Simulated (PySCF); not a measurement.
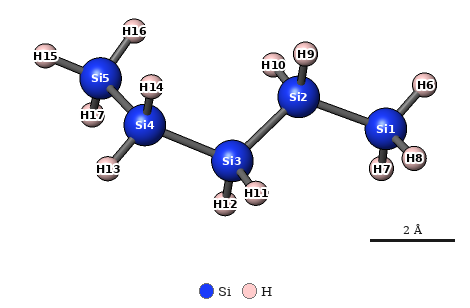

**Figure 1.** The input geometry (ball-and-stick view, seen at a tilt; atoms are numbered from 1 in the order of the input).

**Geometry relaxation of Si₅H₁₂**

System: Si₅H₁₂, SMILES [SiH3][SiH2][SiH2][SiH2][SiH3].
Method: PBE0-D3(BJ)/def2-SVP geometry optimisation from a GFN2-xTB Hessian, gas phase (PySCF 2.14.0).

### The input
```
{"job": {"kind": "geom", "xc": "PBE0", "basis": "def2-SVP", "d3": "d3bj", "grid": 1, "maxiter": 40}, "charge": 0, "multiplicity": 1}
Si    -3.716813    -0.242222    -0.014503
Si    -1.486867    -0.323254     0.595173
Si    -0.001153     1.186866    -0.355350
Si     2.232816     0.960993     0.252107
Si     3.155682    -1.103085    -0.233982
H     -4.566357    -1.240687     0.641939
H     -3.880046    -0.450094    -1.456260
H     -4.309120     1.063609     0.289974
H     -1.377619    -0.210473     2.060792
H     -0.961949    -1.676639     0.334519
H     -0.485239     2.554501    -0.102458
H     -0.097534     1.073778    -1.822154
H      3.060990     2.028553    -0.335763
H      2.346845     1.218991     1.698566
H      4.562507    -1.249872     0.145046
H      2.430847    -2.177769     0.449387
H      3.086012    -1.401167    -1.667446
```

The first line tells a small driver script what to run in PySCF; the rest is the geometry in Å.

Command:
```bash
OMP_NUM_THREADS=1 python <driver script> task.json out
```

### What the program printed
```
step      E/eV     max force
  0    -39554.28644   0.6592
  1    -39554.51247   0.1572
  2    -39554.52744   0.1086
  3    -39554.52970   0.0501
  4    -39554.52989   0.0289
  5    -39554.53007   0.0170
```

### Trajectory as extended XYZ (Å, eV, eV/Å), 6 frames, from step=0 to step=5
```
17
Properties=species:S:1:pos:R:3:forces:R:3 step=0 energy=-39554.28644
Si   -3.7168   -0.2422   -0.0145   -0.0510   0.1850  -0.1830
Si   -1.4869   -0.3233    0.5952    0.2910  -0.1970   0.2110
Si   -0.0012    1.1869   -0.3554   -0.1770   0.0360  -0.2640
Si    2.2328    0.9610    0.2521   -0.0180   0.0440   0.2400
Si    3.1557   -1.1031   -0.2340   -0.1100  -0.1380  -0.0840
H    -4.5664   -1.2407    0.6419   -0.1130  -0.4850   0.3940
H    -3.8800   -0.4501   -1.4563    0.0660  -0.0900  -0.6060
H    -4.3091    1.0636    0.2900   -0.1200   0.5800   0.1700
H    -1.3776   -0.2105    2.0608   -0.0500   0.1800   0.5000
H    -0.9619   -1.6766    0.3345    0.1170  -0.4590  -0.2410
H    -0.4852    2.5545   -0.1025   -0.0570   0.4770   0.2800
H    -0.0975    1.0738   -1.8222    0.0240  -0.1920  -0.4980
H     3.0610    2.0286   -0.3358    0.1500   0.3180  -0.4140
H     2.3468    1.2190    1.6986   -0.0410  -0.0730   0.5290
H     4.5625   -1.2499    0.1450    0.5880   0.1680   0.2460
H     2.4308   -2.1778    0.4494   -0.3960  -0.3590   0.3370
H     3.0860   -1.4012   -1.6674   -0.1030   0.0040  -0.6160
17
Properties=species:S:1:pos:R:3:forces:R:3 step=1 energy=-39554.51247
Si   -3.6283   -0.2274   -0.0333   -0.0030  -0.0640   0.0620
Si   -1.3887   -0.3791    0.6223    0.0540   0.0700  -0.0260
Si   -0.0360    1.2268   -0.4246   -0.0020  -0.0550   0.0610
Si    2.1847    0.9793    0.2843   -0.0490   0.0700  -0.0090
Si    3.0456   -1.1322   -0.2300    0.0140   0.0120  -0.0290
H    -4.4253   -1.2641    0.6822   -0.0740  -0.0660   0.0370
H    -3.7679   -0.4448   -1.4978    0.0300  -0.0320  -0.1510
H    -4.1869    1.1121    0.2940   -0.0120   0.1360   0.0520
H    -1.2864   -0.2115    2.1019   -0.0100   0.0550   0.1000
H    -0.8639   -1.7410    0.3082    0.0310  -0.0870  -0.0770
H    -0.5204    2.6015   -0.1015   -0.0470   0.0660   0.0710
H    -0.1257    1.0712   -1.9055    0.0230  -0.0690  -0.1090
H     3.0222    2.0407   -0.3475    0.0920   0.0450  -0.0710
H     2.2530    1.1821    1.7619   -0.0360  -0.0090   0.1010
H     4.4756   -1.2134    0.1799    0.1010  -0.0050   0.0360
H     2.2849   -2.1970    0.4780   -0.0910  -0.0710   0.0860
H     2.9566   -1.3913   -1.6931   -0.0190   0.0050  -0.1340
17
Properties=species:S:1:pos:R:3:forces:R:3 step=2 energy=-39554.52744
Si   -3.5924   -0.2492   -0.0195    0.0290   0.0950  -0.0440
Si   -1.3451   -0.4043    0.6337    0.0390  -0.0220   0.0050
Si   -0.0253    1.2232   -0.4323   -0.0090  -0.0260  -0.0860
Si    2.1955    1.0366    0.3069    0.0030  -0.0550   0.0430
Si    2.9790   -1.1122   -0.2380   -0.0930   0.0090   0.0180
H    -4.4397   -1.2638    0.6761   -0.0040  -0.0240   0.0180
H    -3.6943   -0.4623   -1.4978   -0.0080   0.0110   0.0280
H    -4.1056    1.1197    0.3098    0.0050  -0.0510  -0.0210
H    -1.2356   -0.2237    2.1176    0.0070  -0.0130  -0.0140
H    -0.8133   -1.7625    0.2829   -0.0040   0.0310   0.0200
H    -0.5780    2.5861   -0.1461   -0.0020  -0.0140  -0.0140
H    -0.0714    0.9880   -1.9168   -0.0060   0.0290   0.0950
H     3.0799    2.0743   -0.3160   -0.0370  -0.0080   0.0030
H     2.2250    1.2167    1.7966    0.0070  -0.0070  -0.0550
H     4.4069   -1.2806    0.1682    0.0200  -0.0130  -0.0010
H     2.1464   -2.1400    0.4691    0.0470   0.0490  -0.0380
H     2.8612   -1.3338   -1.7148    0.0040   0.0090   0.0430
17
Properties=species:S:1:pos:R:3:forces:R:3 step=3 energy=-39554.52970
Si   -3.5738   -0.2398   -0.0314    0.0140   0.0040  -0.0160
Si   -1.3347   -0.4192    0.6450    0.0010   0.0180  -0.0270
Si   -0.0334    1.2187   -0.4235   -0.0240   0.0010   0.0380
Si    2.1888    1.0359    0.3013    0.0240   0.0000  -0.0440
Si    2.9689   -1.1135   -0.2287   -0.0200  -0.0010  -0.0040
H    -4.4299   -1.2630    0.6433   -0.0100  -0.0060   0.0010
H    -3.6634   -0.4322   -1.5132    0.0030   0.0030   0.0250
H    -4.0899    1.1234    0.3064    0.0070  -0.0120  -0.0010
H    -1.2287   -0.2433    2.1287    0.0020   0.0010  -0.0030
H    -0.8020   -1.7753    0.2953   -0.0040   0.0080   0.0000
H    -0.5959    2.5747   -0.1206    0.0100  -0.0190  -0.0060
H    -0.0945    1.0030   -1.9039   -0.0010  -0.0060  -0.0100
H     3.0557    2.0689   -0.3525   -0.0090  -0.0110   0.0120
H     2.2391    1.2391    1.7826    0.0000   0.0020   0.0270
H     4.4034   -1.2834    0.1571    0.0020   0.0030  -0.0010
H     2.1505   -2.1364    0.4949    0.0080   0.0120  -0.0100
H     2.8328   -1.3454   -1.7010   -0.0020   0.0020   0.0190
17
Properties=species:S:1:pos:R:3:forces:R:3 step=4 energy=-39554.52989
Si   -3.5706   -0.2411   -0.0300   -0.0070  -0.0160   0.0070
Si   -1.3304   -0.4140    0.6377   -0.0010   0.0050   0.0020
Si   -0.0295    1.2204   -0.4299    0.0090  -0.0100  -0.0090
Si    2.1887    1.0373    0.3092   -0.0140  -0.0070   0.0110
Si    2.9601   -1.1123   -0.2268    0.0150   0.0060  -0.0240
H    -4.4205   -1.2728    0.6414    0.0020   0.0040  -0.0040
H    -3.6651   -0.4247   -1.5110    0.0020   0.0000  -0.0030
H    -4.0918    1.1162    0.3184    0.0000   0.0070   0.0020
H    -1.2193   -0.2384    2.1211   -0.0020  -0.0010   0.0010
H    -0.7972   -1.7691    0.2874    0.0020  -0.0010  -0.0040
H    -0.5917    2.5780   -0.1439   -0.0060   0.0060   0.0060
H    -0.0817    0.9913   -1.9099    0.0040   0.0010   0.0090
H     3.0589    2.0742   -0.3295    0.0110   0.0050  -0.0060
H     2.2286    1.2292    1.7944   -0.0010   0.0000  -0.0100
H     4.4025   -1.2792    0.1320   -0.0080   0.0000  -0.0020
H     2.1563   -2.1318    0.5143   -0.0060  -0.0040   0.0070
H     2.7957   -1.3512   -1.6952    0.0010   0.0050   0.0170
17
Properties=species:S:1:pos:R:3:forces:R:3 step=5 energy=-39554.53007
Si   -3.5684   -0.2436   -0.0313   -0.0060  -0.0010   0.0040
Si   -1.3278   -0.4183    0.6344    0.0040  -0.0160  -0.0040
Si   -0.0296    1.2228   -0.4254    0.0010   0.0080   0.0020
Si    2.1910    1.0420    0.3048    0.0030  -0.0010  -0.0080
Si    2.9543   -1.1127   -0.2214    0.0030  -0.0040   0.0080
H    -4.4208   -1.2775    0.6335    0.0050   0.0030  -0.0030
H    -3.6614   -0.4187   -1.5134    0.0000   0.0000  -0.0020
H    -4.0872    1.1134    0.3240   -0.0010  -0.0010   0.0000
H    -1.2160   -0.2525    2.1185    0.0000  -0.0010   0.0060
H    -0.7931   -1.7708    0.2738   -0.0020   0.0080   0.0010
H    -0.5947    2.5780   -0.1311   -0.0020   0.0010   0.0010
H    -0.0827    1.0007   -1.9056    0.0000   0.0000  -0.0060
H     3.0621    2.0719   -0.3463   -0.0030  -0.0030   0.0010
H     2.2388    1.2448    1.7875    0.0010   0.0000   0.0060
H     4.3971   -1.2827    0.1339   -0.0060  -0.0010  -0.0020
H     2.1480   -2.1240    0.5302    0.0060   0.0060  -0.0030
H     2.7836   -1.3607   -1.6865   -0.0010   0.0030  -0.0010
```

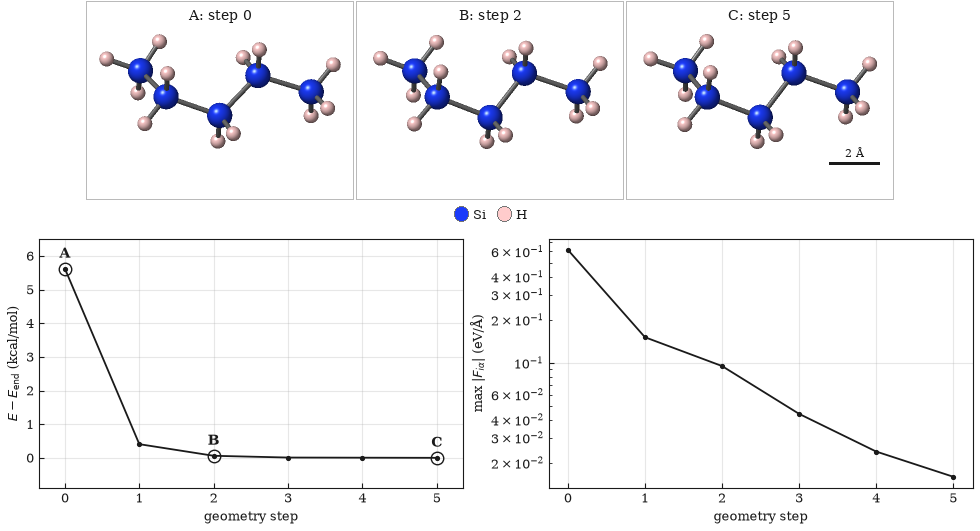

**Figure 2.** Frames of the relaxation (ball-and-stick view, seen at an oblique angle) above the curves, on which the letters mark them (steps are counted from 0).

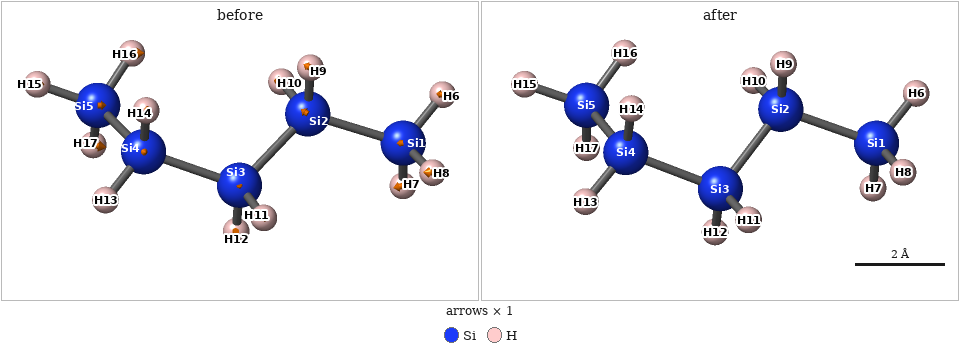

**Figure 3.** Before (left) and after (right) the relaxation, at one scale (ball-and-stick view, seen at an oblique angle). The orange arrows give the displacements, at true length. The atom that moves furthest after the best rigid fit is H17 (0.31 Å). Largest moves by element: H 0.31 Å, Si 0.20 Å. Among the contacts that change: Si4–Si5 2.313 → 2.346 Å, Si5–H15 1.464 → 1.496 Å, Si1–Si2 2.313 → 2.344 Å, Si1–H6 1.466 → 1.496 Å. Among the angles that change: Si1–Si2–Si3 119.1° → 110.4°, Si2–Si3–Si4 116.4° → 109.2°, Si3–Si4–Si5 114.5° → 108.0°. After 5 geometry steps the energy has fallen by 5.62 kcal/mol. Largest force component: 0.62 eV/Å at the start, 0.016 eV/Å at the end. (Atoms are counted from 1 in the order of the input.)

### Key numbers

- outcome: converged
- total energy: −1453.602181 hartree
- hardware: 1 CPU thread, shared host
- wall time: 62 s
- peak memory: 0.57 GiB

Hardware used: one thread of Arm Neoverse V1. The machine was shared with other jobs.
